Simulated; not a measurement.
# Se on Ta(110): change of the work function, part 2 of 4

How does Se on the hollow site change the work function of Ta(110) as the layer fills?

Plane-wave DFT, PBE, built-in PAW.

So far, work function, upper face (eV): step 2 (the clean slab) 4.77.

### Step 3. Adsorbate added, k-mesh 4×4×1, coverage 0.111 ML

System of this step: Se/Ta(110). The cell holds 37 atoms: 36 Ta and 1 Se. Its edges and angles: a = 8.600 Å, b = 8.600 Å, c = 27.460 Å, α = 90.0°, β = 90.0°, γ = 70.5°. Vacuum lies along c.

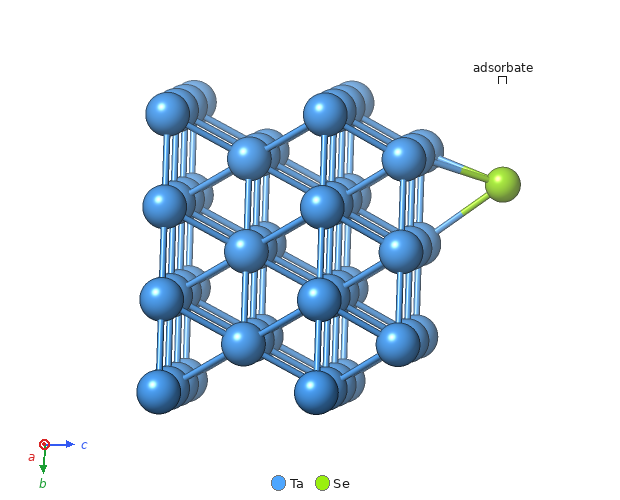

The cell of this step (tantalum blue, selenium green). Some periodic images of atoms are drawn too.

The clean slab as it ended is repeated in the plane and the adsorbate is set on one face; the cell's size fixes the coverage, and the k-mesh shrinks with it to keep the sampling density about even. Adsorbate and upper layers relax, since the dipole depends on the height.

input.yaml reads:

```yaml
crystal:
  lattice:
    - [7.0215703371, -4.965, 0.0]
    - [7.0215703371, 4.965, 0.0]
    - [0.0, 0.0, 27.4604676772]
  atoms:
    - { symbol: Ta, position: [0.0, 0.0, 0.3277438719] }
    - { symbol: Ta, position: [0.1666666667, 0.1666666667, 0.4129763404] }
    - { symbol: Ta, position: [0.0, 0.0, 0.4982961422] }
    - { symbol: Ta, position: [0.1666666667, 0.1666666667, 0.5802085114] }
    - { symbol: Ta, position: [0.0, 0.3333333333, 0.3277438719] }
    - { symbol: Ta, position: [0.1666666667, 0.5, 0.4129763404] }
    - { symbol: Ta, position: [0.0, 0.3333333333, 0.4982961422] }
    - { symbol: Ta, position: [0.1666666667, 0.5, 0.5802085114] }
    - { symbol: Ta, position: [0.0, 0.6666666667, 0.3277438719] }
    - { symbol: Ta, position: [0.1666666667, 0.8333333333, 0.4129763404] }
    - { symbol: Ta, position: [0.0, 0.6666666667, 0.4982961422] }
    - { symbol: Ta, position: [0.1666666667, 0.8333333333, 0.5802085114] }
    - { symbol: Ta, position: [0.3333333333, 0.0, 0.3277438719] }
    - { symbol: Ta, position: [0.5, 0.1666666667, 0.4129763404] }
    - { symbol: Ta, position: [0.3333333333, 0.0, 0.4982961422] }
    - { symbol: Ta, position: [0.5, 0.1666666667, 0.5802085114] }
    - { symbol: Ta, position: [0.3333333333, 0.3333333333, 0.3277438719] }
    - { symbol: Ta, position: [0.5, 0.5, 0.4129763404] }
    - { symbol: Ta, position: [0.3333333333, 0.3333333333, 0.4982961422] }
    - { symbol: Ta, position: [0.5, 0.5, 0.5802085114] }
    - { symbol: Ta, position: [0.3333333333, 0.6666666667, 0.3277438719] }
    - { symbol: Ta, position: [0.5, 0.8333333333, 0.4129763404] }
    - { symbol: Ta, position: [0.3333333333, 0.6666666667, 0.4982961422] }
    - { symbol: Ta, position: [0.5, 0.8333333333, 0.5802085114] }
    - { symbol: Ta, position: [0.6666666667, 0.0, 0.3277438719] }
    - { symbol: Ta, position: [0.8333333333, 0.1666666667, 0.4129763404] }
    - { symbol: Ta, position: [0.6666666667, 0.0, 0.4982961422] }
    - { symbol: Ta, position: [0.8333333333, 0.1666666667, 0.5802085114] }
    - { symbol: Ta, position: [0.6666666667, 0.3333333333, 0.3277438719] }
    - { symbol: Ta, position: [0.8333333333, 0.5, 0.4129763404] }
    - { symbol: Ta, position: [0.6666666667, 0.3333333333, 0.4982961422] }
    - { symbol: Ta, position: [0.8333333333, 0.5, 0.5802085114] }
    - { symbol: Ta, position: [0.6666666667, 0.6666666667, 0.3277438719] }
    - { symbol: Ta, position: [0.8333333333, 0.8333333333, 0.4129763404] }
    - { symbol: Ta, position: [0.6666666667, 0.6666666667, 0.4982961422] }
    - { symbol: Ta, position: [0.8333333333, 0.8333333333, 0.5802085114] }
    - { symbol: Se, position: [0.28, 0.28, 0.6722561281] }
kpoints:
  mp_grid: { grid: [4, 4, 1] }
hamiltonian:
  xc: pbe
scf:
  occupations: { method: fermi_dirac, width: 0.1 }
  convergence: { dr2_threshold: 1.0e-08 }
efield:
  axis: 3
  dipole_correction: true
  ramp_position: 0.97
  ramp_width: 0.06
relax:
  f_tol: 0.02
  max_steps: 60
  constraints:
    - { sites: [0, 1, 4, 5, 8, 9, 12, 13, 16, 17, 20, 21, 24, 25, 28, 29, 32, 33] }
output:
  write_potential: true
  write_density: true
  volumetric_format: npy
```

Launch:

```console
dft run input.yaml --threads 4 --pin off --max-ram 16384MiB --backend cpu --events-out ev --progress --plain --runs-dir out
```

Numbers of over 12 decimals in the logs are rounded to 6 here.

The log of the run:

```text
[...]
Crystal: 37 atoms, lattice volume = 1914.659 Å³
Basis set: ecut = 420 eV, 37549 PW (Γ), exchange–correlation on 120×120×384 points (8 copies of the dense FFT grid, shifted against one another)
Bands: 291, of which v1, the nominal top of the filled ones, is band 242 counted from 1 (241 counted from 0)
Symmetry: 2 space group operations
[...]
k-points: 7 of 16 (time reversal used)
[...]
SCF iter   1: F=—  HF=-363012.328082 eV  |F-HF|=—  |Δ(HF+E_count)|=         —  Δρ=6.50e-3  dr2=1.69e1  ethr=1.77e-3  p=-0.094 e·Å  D=-8.93e-3 V/Å  ΔV_dip=0.25 eV  dr2_dipole=3.92e-1  V_vac-E_F(+/−)=5.23/4.98 eV  ⟨swp⟩=13.4  Hψ=11147  notcnv=0
[...]
SCF iter  10: F=-363011.794994 eV  HF=-363011.794994 eV  |F-HF|=1.39e-8  |Δ(HF+E_count)|=   3.81e-8  Δρ=1.70e-7  dr2=1.30e-9  ethr=2.07e-12  p=-0.101 e·Å  D=-9.58e-3 V/Å  ΔV_dip=0.26 eV  dr2_dipole=1.52e-13  V_vac-E_F(+/−)=5.07/4.81 eV  ⟨swp⟩=10.0  Hψ=13677  notcnv=0
SCF 1 converged in 10 iterations: F = -363011.794994 eV  dr2 = 1.30e-9
[...]
relax step   1: F+E_penalty+E_count = -363011.79499371 eV  Δ(F+E_penalty+E_count) = +0.000e0 eV  max|allowed force component| = 3.256e0 eV/Å  Δτ_max = 0.0000 Å  (10 SCF iters, accepted)
[...]
SCF iter   9: F=-363012.639192 eV  HF=-363012.639192 eV  |F-HF|=1.50e-8  |Δ(HF+E_count)|=   7.80e-8  Δρ=3.12e-7  dr2=4.24e-9  ethr=2.07e-12  p=-0.046 e·Å  D=-4.32e-3 V/Å  ΔV_dip=0.12 eV  dr2_dipole=6.67e-11  V_vac-E_F(+/−)=4.93/4.81 eV  ⟨swp⟩=8.9  Hψ=16124  notcnv=0
SCF 2 converged in 9 iterations: F = -363012.639192 eV  dr2 = 4.24e-9
relax step   2: F+E_penalty+E_count = -363012.63919188 eV  Δ(F+E_penalty+E_count) = -8.442e-1 eV  max|allowed force component| = 2.471e0 eV/Å  Δτ_max = 0.1949 Å  (9 SCF iters, accepted)
SCF iter   1: F=—  HF=-363013.078931 eV  |F-HF|=—  |Δ(HF+E_count)|=         —  Δρ=2.00e-3  dr2=2.86e-1  ethr=7.81e-4  p=-0.046 e·Å  D=-4.32e-3 V/Å  ΔV_dip=0.12 eV  dr2_dipole=8.55e-3  V_vac-E_F(+/−)=4.93/4.81 eV  ⟨swp⟩=6.3  Hψ=4014  notcnv=0  defer=7
[...]
SCF iter   9: F=-363013.043765 eV  HF=-363013.043765 eV  |F-HF|=1.48e-8  |Δ(HF+E_count)|=   3.30e-8  Δρ=3.58e-7  dr2=6.89e-9  ethr=2.07e-12  p=-0.000 e·Å  D=-3.21e-5 V/Å  ΔV_dip=0.00 eV  dr2_dipole=7.18e-11  V_vac-E_F(+/−)=4.81/4.81 eV  ⟨swp⟩=10.7  Hψ=15148  notcnv=0
SCF 3 converged in 9 iterations: F = -363013.043765 eV  dr2 = 6.89e-9
relax step   3: F+E_penalty+E_count = -363013.04376526 eV  Δ(F+E_penalty+E_count) = -4.046e-1 eV  max|allowed force component| = 8.232e-1 eV/Å  Δτ_max = 0.1950 Å  (9 SCF iters, accepted)
[...]
relax step   4: F+E_penalty+E_count = -363013.20234811 eV  Δ(F+E_penalty+E_count) = -1.586e-1 eV  max|allowed force component| = 4.816e-1 eV/Å  Δτ_max = 0.1948 Å  (9 SCF iters, accepted)
[...]
relax step   5: F+E_penalty+E_count = -363013.30829161 eV  Δ(F+E_penalty+E_count) = -1.059e-1 eV  max|allowed force component| = 3.415e-1 eV/Å  Δτ_max = 0.1972 Å  (9 SCF iters, accepted)
[...]
relax step   6: F+E_penalty+E_count = -363013.36259556 eV  Δ(F+E_penalty+E_count) = -5.430e-2 eV  max|allowed force component| = 1.596e-1 eV/Å  Δτ_max = 0.2000 Å  (9 SCF iters, accepted)
[...]
relax step   7: F+E_penalty+E_count = -363013.37620716 eV  Δ(F+E_penalty+E_count) = -1.361e-2 eV  max|allowed force component| = 5.339e-2 eV/Å  Δτ_max = 0.1760 Å  (8 SCF iters, accepted)
SCF iter   1: F=—  HF=-363013.377401 eV  |F-HF|=—  |Δ(HF+E_count)|=         —  Δρ=2.87e-4  dr2=3.75e-3  ethr=2.29e-6  p=0.018 e·Å  D=1.72e-3 V/Å  ΔV_dip=-0.05 eV  dr2_dipole=6.34e-5  V_vac-E_F(+/−)=4.76/4.81 eV  ⟨swp⟩=3.0  Hψ=3643  notcnv=0  defer=8
[...]
SCF iter   7: F=-363013.377200 eV  HF=-363013.377199 eV  |F-HF|=1.85e-8  |Δ(HF+E_count)|=   4.70e-8  Δρ=3.35e-7  dr2=4.78e-9  ethr=2.07e-12  p=0.018 e·Å  D=1.71e-3 V/Å  ΔV_dip=-0.05 eV  dr2_dipole=1.62e-10  V_vac-E_F(+/−)=4.76/4.81 eV  ⟨swp⟩=11.0  Hψ=15672  notcnv=0
SCF 8 converged in 7 iterations: F = -363013.377200 eV  dr2 = 4.78e-9
relax step   8: F+E_penalty+E_count = -363013.37719952 eV  Δ(F+E_penalty+E_count) = -9.924e-4 eV  max|allowed force component| = 1.875e-2 eV/Å  Δτ_max = 0.0109 Å  (7 SCF iters, accepted)
NSCF: frozen V_eff on 7 k-points
[...]
SCF converged after 7 iterations
Free energy (F): -363013.377200 eV
[...]
Internal energy: -363011.713490 eV  (E = F + TS)
E sigma→0 (E₀):  -363012.545345 eV
Entropy (-TS):   -1.663709 eV (-44.965 meV/atom)
Fermi energy:    3.480226 eV
Dipole field:    D = 0.001720 V/Å  (p = 0.018199 e·Å, saw-weighted, corrected)
Work function:   Φ+ = 4.7644 eV   Φ− = 4.8117 eV
[...]
--- Forces (eV/Å), atoms counted from 1 ---
  atom   1  Ta     0.01030665     0.00000000     0.37219291
  atom   2  Ta     0.05222917     0.00000000    -0.39006532
  atom   3  Ta     0.00147563     0.00000000     0.00210712
  atom   4  Ta     0.00613110     0.00000000     0.00352357
  atom   5  Ta     0.00482573    -0.02643125     0.42691405
  atom   6  Ta    -0.00032547    -0.02694484    -0.36890213
  atom   7  Ta    -0.00241418     0.00077011     0.00139002
  atom   8  Ta    -0.00100546     0.00786981    -0.01243277
  atom   9  Ta    -0.00004905     0.01955038     0.40832703
  atom  10  Ta     0.00541227    -0.03530203    -0.39216842
  atom  11  Ta     0.00247185    -0.00136845    -0.00120381
  atom  12  Ta    -0.00132262     0.00066390    -0.00053255
  atom  13  Ta     0.00482573     0.02643125     0.42691405
  atom  14  Ta    -0.00032547     0.02694484    -0.36890213
  atom  15  Ta    -0.00241418    -0.00077011     0.00139002
  atom  16  Ta    -0.00100546    -0.00786981    -0.01243277
  atom  17  Ta     0.00001512     0.00000000     0.44028172
  atom  18  Ta    -0.05293835     0.00000000    -0.38989629
  atom  19  Ta     0.00171577     0.00000000     0.00017391
  atom  20  Ta    -0.00331130     0.00000000     0.00267082
  atom  21  Ta    -0.00473950    -0.02630753     0.42732801
  atom  22  Ta    -0.00617396     0.03498445    -0.39129966
  atom  23  Ta    -0.00138287     0.00098571     0.00112263
  atom  24  Ta     0.00423773    -0.00101101    -0.00070990
  atom  25  Ta    -0.00004905    -0.01955038     0.40832703
  atom  26  Ta     0.00541227     0.03530203    -0.39216842
  atom  27  Ta     0.00247185     0.00136845    -0.00120381
  atom  28  Ta    -0.00132262    -0.00066390    -0.00053255
  atom  29  Ta    -0.00473950     0.02630753     0.42732801
  atom  30  Ta    -0.00617396    -0.03498445    -0.39129966
  atom  31  Ta    -0.00138287    -0.00098571     0.00112263
  atom  32  Ta     0.00423773     0.00101101    -0.00070990
  atom  33  Ta    -0.01012751     0.00000000     0.37204665
  atom  34  Ta    -0.00040602     0.00000000    -0.62569473
  atom  35  Ta     0.00034515     0.00000000    -0.00067684
  atom  36  Ta    -0.00285096     0.00000000    -0.00111032
  atom  37  Se    -0.00167348     0.00000000     0.01874849
  max |Σ_I F_I| component: 3.33e-5 eV/Å
--- Band table (eV; the first three rows and the last of 7) ---
  k-point 0: bands = [... 238 lower, 3.3301, 3.3980, 3.4185, 3.4238, 3.4270, 3.4843, 3.5284, 3.6661, ... 45 higher]
  k-point 1: bands = [... 238 lower, 3.3133, 3.3696, 3.3706, 3.4523, 3.5368, 3.5904, 3.6361, 3.6658, ... 45 higher]
  k-point 2: bands = [... 238 lower, 3.3190, 3.3631, 3.3831, 3.4921, 3.5179, 3.5232, 3.5336, 3.5560, ... 45 higher]
  k-point 6: bands = [... 238 lower, 3.2946, 3.3173, 3.3264, 3.4468, 3.4770, 3.4894, 3.4920, 3.5811, ... 45 higher]
--- Relaxed structure (8 steps of the walk, 8 accepted, 0 SCFs on fresh bases) ---
  F+E_penalty+E_count = -363013.37719952 eV   max|allowed force component| = 1.875e-2 eV/Å
  atoms:
    - { symbol: Ta, position: [0.0, 0.0, 0.3277438719] }
    - { symbol: Ta, position: [0.1666666667, 0.1666666667, 0.412976] }
    - { symbol: Ta, position: [0.000512925, 0.000512925, 0.497932] }
    - { symbol: Ta, position: [0.168546, 0.168546, 0.582028] }
    - { symbol: Ta, position: [2.7755575615628914e-17, 0.333333, 0.3277438719] }
    - { symbol: Ta, position: [0.1666666667, 0.5, 0.412976] }
    - { symbol: Ta, position: [0.000113826, 0.333012, 0.498762] }
    - { symbol: Ta, position: [0.154650, 0.511977, 0.581530] }
    - { symbol: Ta, position: [5.551115123125783e-17, 0.666667, 0.3277438719] }
    - { symbol: Ta, position: [0.166667, 0.833333, 0.412976] }
    - { symbol: Ta, position: [-0.00195689, 0.668562, 0.497020] }
    - { symbol: Ta, position: [0.165470, 0.837516, 0.580110] }
    - { symbol: Ta, position: [0.333333, 2.7755575615628914e-17, 0.3277438719] }
    - { symbol: Ta, position: [0.5, 0.1666666667, 0.412976] }
    - { symbol: Ta, position: [0.333012, 0.000113826, 0.498762] }
    - { symbol: Ta, position: [0.511977, 0.154650, 0.581530] }
    - { symbol: Ta, position: [0.3333333333, 0.3333333333, 0.3277438719] }
    - { symbol: Ta, position: [0.5, 0.5, 0.412976] }
    - { symbol: Ta, position: [0.333317, 0.333317, 0.499556] }
    - { symbol: Ta, position: [0.498052, 0.498052, 0.582033] }
    - { symbol: Ta, position: [0.333333, 0.6666666667, 0.3277438719] }
    - { symbol: Ta, position: [0.5, 0.833333, 0.412976] }
    - { symbol: Ta, position: [0.333634, 0.666552, 0.498762] }
    - { symbol: Ta, position: [0.501115, 0.829092, 0.580114] }
    - { symbol: Ta, position: [0.666667, 5.551115123125783e-17, 0.3277438719] }
    - { symbol: Ta, position: [0.833333, 0.166667, 0.412976] }
    - { symbol: Ta, position: [0.668562, -0.00195689, 0.497020] }
    - { symbol: Ta, position: [0.837516, 0.165470, 0.580110] }
    - { symbol: Ta, position: [0.6666666667, 0.333333, 0.3277438719] }
    - { symbol: Ta, position: [0.833333, 0.5, 0.412976] }
    - { symbol: Ta, position: [0.666552, 0.333634, 0.498762] }
    - { symbol: Ta, position: [0.829092, 0.501115, 0.580114] }
    - { symbol: Ta, position: [0.6666666667, 0.6666666667, 0.3277438719] }
    - { symbol: Ta, position: [0.8333333333, 0.8333333333, 0.412976] }
    - { symbol: Ta, position: [0.666107, 0.666107, 0.497946] }
    - { symbol: Ta, position: [0.833335, 0.833335, 0.579855] }
    - { symbol: Se, position: [0.333384, 0.333384, 0.649229] }
```

The job ended after 26 min (4 threads of Arm Neoverse V1, shared host; peak memory 10 GiB; 1.7 h of CPU time).

The steps of the relaxation:

```tsv
step	energy less that of the first step (eV)	largest force component (eV/Å)
1	0.0000	3.2559
2	-0.8442	2.4706
3	-1.2488	0.8232
4	-1.4074	0.4816
5	-1.5133	0.3415
6	-1.5676	0.1596
7	-1.5812	0.0534
8	-1.5822	0.0187
```

The run keeps the 2 symmetry operations that it works with, so distortions that break them were not tested.

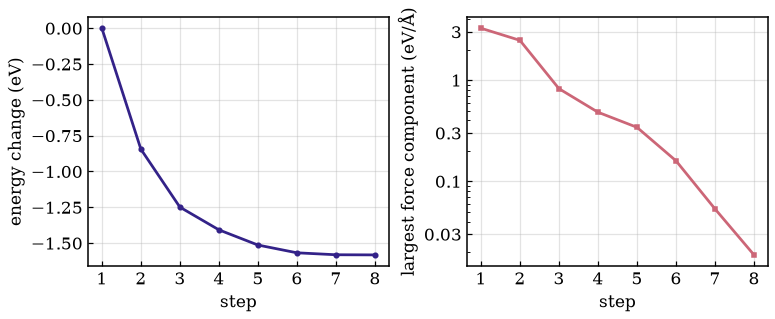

Energy and largest force along the relaxation.

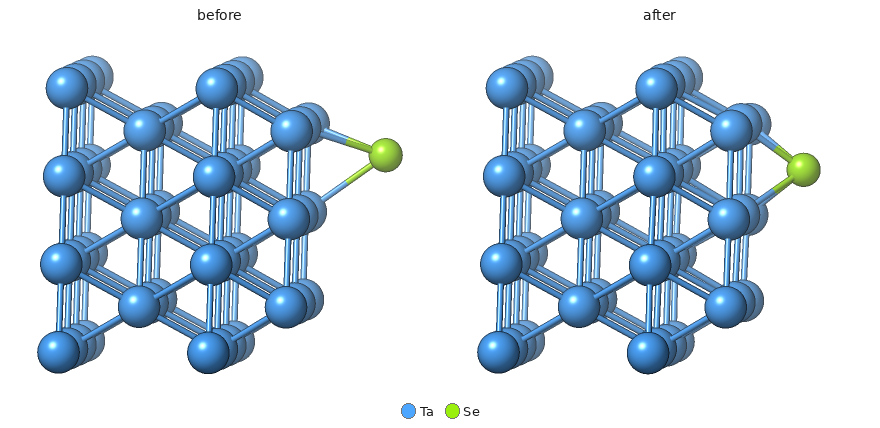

The structure before and after the relaxation, drawn at the same scale.

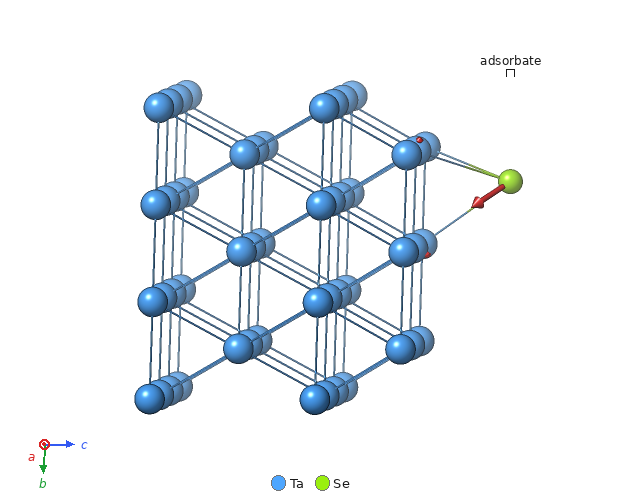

Displacements in the relaxation, exaggerated; the longest in the cell stands for 0.98 Å. Some periodic images of atoms are drawn too.

The atoms that moved most (Å):

```tsv
atom	dx	dy	dz	length
Se37	0.750	0.000	-0.632	0.981
Ta8	0.000	0.119	0.036	0.125
Ta16	0.000	-0.119	0.036	0.125
Ta20	-0.027	0.000	0.050	0.057
Ta4	0.026	0.000	0.050	0.057
Ta27	0.000	-0.019	-0.035	0.040
Ta11	0.000	0.019	-0.035	0.040
Ta19	0.000	0.000	0.035	0.035
```

Final coordinates:

```cif
data_structure
_symmetry_space_group_name_H-M 'P 1'
_symmetry_Int_Tables_number 1
_cell_length_a 8.5996
_cell_length_b 8.5996
_cell_length_c 27.4605
_cell_angle_alpha 90.000
_cell_angle_beta 90.000
_cell_angle_gamma 70.529
_cell_volume 1914.66
loop_
_atom_site_label
_atom_site_type_symbol
_atom_site_fract_x
_atom_site_fract_y
_atom_site_fract_z
_atom_site_occupancy
Ta1 Ta 0.00000 0.00000 0.32774 1
Ta2 Ta 0.16667 0.16667 0.41298 1
Ta3 Ta 0.00051 0.00051 0.49793 1
Ta4 Ta 0.16855 0.16855 0.58203 1
Ta5 Ta 0.00000 0.33333 0.32774 1
Ta6 Ta 0.16667 0.50000 0.41298 1
Ta7 Ta 0.00011 0.33301 0.49876 1
Ta8 Ta 0.15465 0.51198 0.58153 1
Ta9 Ta 0.00000 0.66667 0.32774 1
Ta10 Ta 0.16667 0.83333 0.41298 1
Ta11 Ta 0.99804 0.66856 0.49702 1
Ta12 Ta 0.16547 0.83752 0.58011 1
Ta13 Ta 0.33333 0.00000 0.32774 1
Ta14 Ta 0.50000 0.16667 0.41298 1
Ta15 Ta 0.33301 0.00011 0.49876 1
Ta16 Ta 0.51198 0.15465 0.58153 1
Ta17 Ta 0.33333 0.33333 0.32774 1
Ta18 Ta 0.50000 0.50000 0.41298 1
Ta19 Ta 0.33332 0.33332 0.49956 1
Ta20 Ta 0.49805 0.49805 0.58203 1
Ta21 Ta 0.33333 0.66667 0.32774 1
Ta22 Ta 0.50000 0.83333 0.41298 1
Ta23 Ta 0.33363 0.66655 0.49876 1
Ta24 Ta 0.50112 0.82909 0.58011 1
Ta25 Ta 0.66667 0.00000 0.32774 1
Ta26 Ta 0.83333 0.16667 0.41298 1
Ta27 Ta 0.66856 0.99804 0.49702 1
Ta28 Ta 0.83752 0.16547 0.58011 1
Ta29 Ta 0.66667 0.33333 0.32774 1
Ta30 Ta 0.83333 0.50000 0.41298 1
Ta31 Ta 0.66655 0.33363 0.49876 1
Ta32 Ta 0.82909 0.50112 0.58011 1
Ta33 Ta 0.66667 0.66667 0.32774 1
Ta34 Ta 0.83333 0.83333 0.41298 1
Ta35 Ta 0.66611 0.66611 0.49795 1
Ta36 Ta 0.83333 0.83333 0.57986 1
Se37 Se 0.33338 0.33338 0.64923 1
```

This step gave:

- energy at zero smearing: -363012.5453 eV
- work function, upper face: 4.764 eV
- work function, lower face: 4.812 eV
- dipole along the normal: 0.01820 e·Å
- step between the vacuum levels: -0.04723 eV

Running mean over 2.341 Å of the planar mean; the ramp of the sawtooth is left out. The electron's electrostatic potential energy less the Fermi level by z:

```tsv
z (Å)	electron's electrostatic potential energy less the Fermi level (eV)
4	4.81
6	4.62
8	-5.20
10	-10.0
12	-9.96
14	-10.2
16	-10.2
18	2.31
20	4.70
22	4.76
24	4.76
```

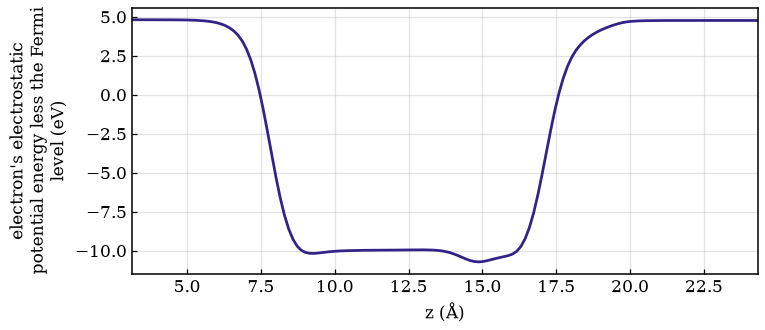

Electron's electrostatic potential energy less the Fermi level against z.

The relaxation took 8 steps and lowered the energy by 1.6 eV; the largest force on the free atoms ends at 0.019 eV/Å.

The covered face has 4.76 eV, -0.00 eV against the clean one; the bare back face has moved by -0.01 eV, a measure of how thin the slab is.

[end of part 2 of 4]

[Logs are printed without paths, hosts, clocks, repeated set-up lines and the standing remarks that a program may print on its own settings, such as how far it seeks lower states.]

[Hosts, paths, dates, database ids (printed as entryN), source tags and the programs' standing remarks are cut or masked in the printed files.]

[Maps of the electrostatic potential energy from the program leave out the sawtooth potential of an applied field or a dipole correction, so their vacuum need not be flat; planar profiles and work functions include it.]
